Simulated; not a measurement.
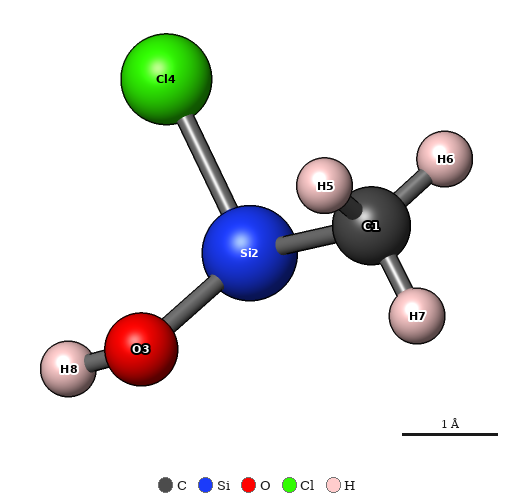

*The input geometry (ball-and-stick view, seen at a tilt; atoms are numbered from 1 in the order of the input).*

Single-point calculation of CH4ClOSi

- system: CH4ClOSi, multiplicity 2
- method: B3LYP/def2-SVP, UKS

The geometry was optimised with PBE0/def2-SVP.

**Input file**
```yaml
crystal:
  periodic: [false, false, false]
  atoms:
    - symbol: C
      position_ang: [-1.135866, -0.179367, 0.521937]
    - symbol: Si
      position_ang: [0.609559, 0.223964, -0.009615]
    - symbol: O
      position_ang: [1.013274, -0.893863, -1.174711]
    - symbol: Cl
      position_ang: [0.646461, 2.151382, -0.825495]
    - symbol: H
      position_ang: [-1.796449, -0.148929, -0.359825]
    - symbol: H
      position_ang: [-1.495499, 0.549203, 1.262407]
    - symbol: H
      position_ang: [-1.177551, -1.187521, 0.960632]
    - symbol: H
      position_ang: [1.871472, -0.791669, -1.598730]
basis:
  gaussian: {orbitals: def2-SVP}
total_charge: 0
magnetization: {spin_polarized: true, initial_magnetization: 1}
hamiltonian: {xc: {name: B3LYP}}
```

Machine: 1 thread of Intel Xeon @ 2.50GHz (Skylake/Cascade Lake), 32 GiB of memory available, shared host.

Run as:
```bash
dft run run.yaml --threads 1 --pin off --max-ram 3480MiB --events-out events.jsonl --progress --plain --runs-dir runs
```

**The program's output**
```
Functional definition: B3LYP
  name "B3LYP"
  parameter a0 = 0.2
  parameter ax = 0.72
  parameter ac = 0.81
  exchange = (1 - a0 - ax)*slater_x + ax*b88_x + a0*exact_x
  correlation = (1 - ac)*vwn_rpa_c + ac*lyp_c
809 factors; integrals over basis functions are off by at most 1.1e-3 eV
mean field evaluation 1: about -23534.2449 eV, gradient 4.6e1 eV
mean field evaluation 2: about -23517.5481 eV, gradient 7.7e1 eV
mean field evaluation 4: about -23542.9968 eV, gradient 3.8e0 eV
mean field evaluation 8: about -23543.1424 eV, gradient 2.2e-1 eV
mean field evaluation 16: about -23543.1427 eV, gradient 8.0e-5 eV
mean field -23543.14274167 eV, -865.1945376412 hartree, gradient 8.2e-5 eV, S^2 0.751370; 0 other end points of the search recorded, 0 dependent functions left out
reference -23543.14296458 eV, -865.1945458328 hartree; 25, 24 occupied and 59, 60 virtual orbitals, 809 factors
Total energy: -23543.14296458 eV, -865.1945458328 hartree
```

**Summary**

```tsv
quantity	value
outcome	converged
total energy	−865.194546 hartree
basis functions	84
⟨S²⟩	0.751
SCF solution under orbital rotations	stable
wall time	4.2 s
peak memory	0.22 GiB
```
